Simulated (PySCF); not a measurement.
## Electronic structure of C7H4ClFO in real space

Input

```
{"job": {"kind": "uv", "xc": "PBE0", "basis": "def2-SVPD", "nstates": 8, "ntriplets": 3}, "charge": 0, "multiplicity": 1}
O      2.851017     1.368851    -0.333181
C      2.305343     0.343657    -0.075005
Cl     3.295928    -1.078381     0.294675
C      0.860076     0.106596    -0.023404
C      0.288490    -1.128089     0.284837
C     -1.084545    -1.269152     0.312296
C     -1.878881    -0.169013     0.030125
F     -3.212883    -0.307476     0.057721
C     -1.337549     1.069248    -0.279415
C      0.034790     1.201443    -0.304947
H      0.920953    -1.973957     0.501759
H     -1.546281    -2.214825     0.547945
H     -1.989602     1.901043    -0.493475
H      0.492465     2.149584    -0.542096
```

Command:

```sh
OMP_NUM_THREADS=1 python probes_run.py task.json out
```

Geometry: GFN2-xTB.

The calculation used PBE0/def2-SVPD, SCF density, gas phase (PySCF 2.14.0).

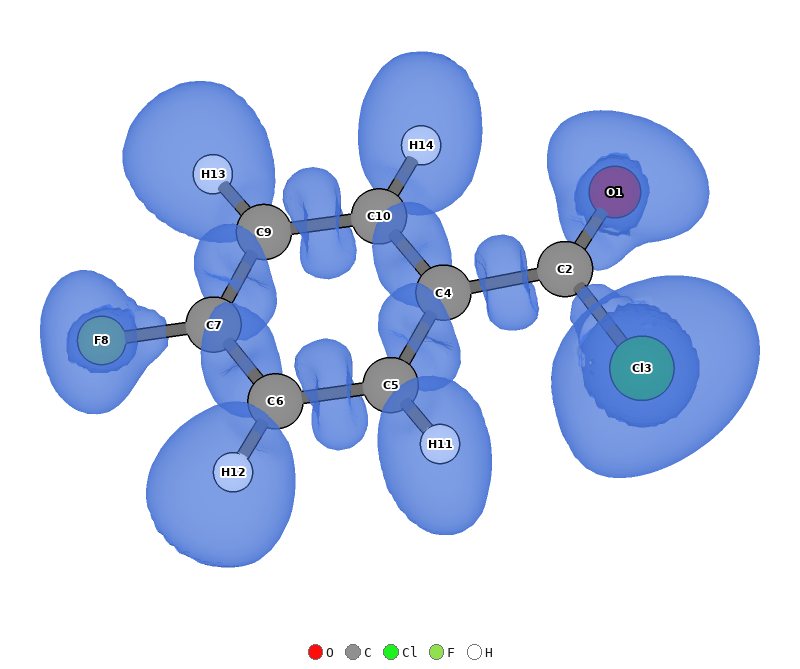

Figure 1. Isosurface of the ELF at 0.75 (blue), seen at a tilt. Core shells and regions of very low density are left out.

### Where are the electrons localised?

The ELF exceeds this value in seven regions between bonded C–C atoms (shared pairs), four regions around hydrogen nuclei, one region on Cl in which the atom's valence shell and bonds are merged, one region on F in which the atom's valence shell and bonds are merged and one region on O in which the atom's valence shell and bonds are merged. Profiles from the grid: C–O (1.19 Å): the ELF peaks at about 0.85 between the atoms (a multiple bond). C–F (1.34 Å): the ELF peaks at about 0.85 between the atoms (a shared but strongly polarised pair).

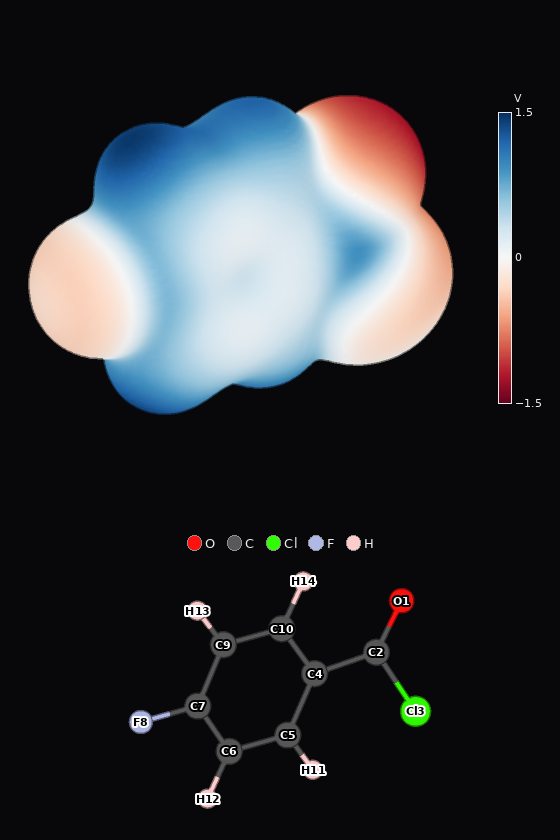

Figure 2. The electrostatic potential painted on the density surface at 0.002 e/bohr³, seen at a tilt; the colour scale runs from red (negative) to blue (positive). The bare structure is drawn below in the same view.

### Which sites attract a positive test charge, and which a negative one?

A positive charge is drawn to the negative regions and a negative charge to the positive ones. The most negative region (about −1.3 V) lies over O1, the most positive (about +1.4 V) over H12 and H13. Cl3 shows a σ-hole: about +0.4 V at the tip opposite its bond, against about −0.2 V on its flanks. O1 is a likely acceptor of a hydrogen bond.

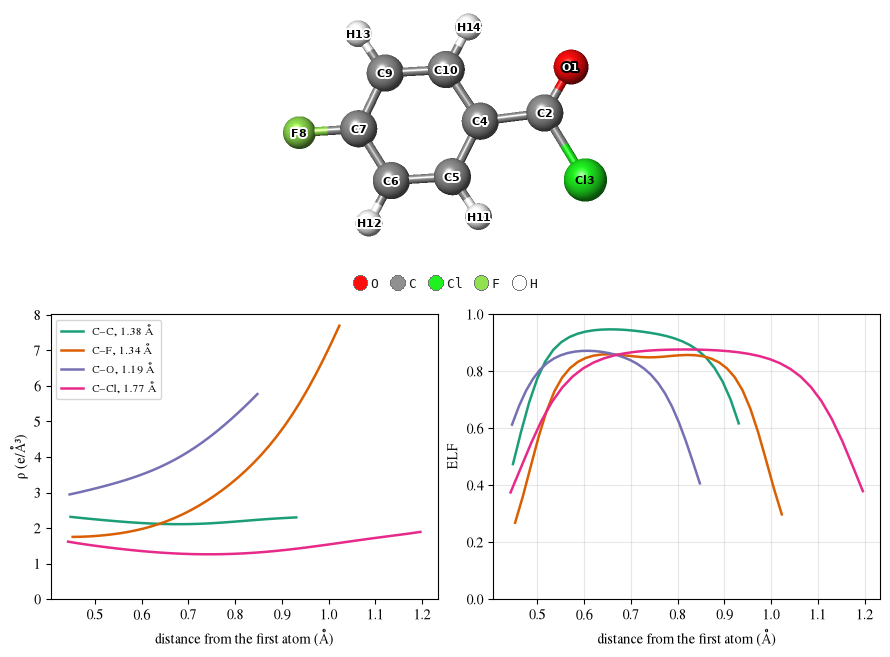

Figure 3. Electron density and electron localisation function along straight lines between neighbouring atoms. The curves leave out the atomic cores. The structure is drawn too.

### What can be read from the curves?

C–C (1.38 Å): ρ at the midpoint is about 2.1 e/Å³; the ELF peaks at about 0.95 between the atoms: localised, covalent bonding.
C–F (1.34 Å): the density is about 2.3 e/Å³ at the midpoint; the ELF peaks at about 0.85 between the atoms (a shared but strongly polarised pair).
C–O (1.19 Å): ρ at the midpoint is about 3.5 e/Å³; the ELF peaks at about 0.85 between the atoms (a multiple bond).
C–Cl (1.77 Å): ρ is about 1.4 e/Å³ halfway; the ELF peaks at about 0.90 between the atoms; localised, covalent bonding.

Cost: the TDDFT PBE0/def2-SVPD run behind this (14 atoms in its input) took 75 s (wall time) on one thread (processor not recorded).
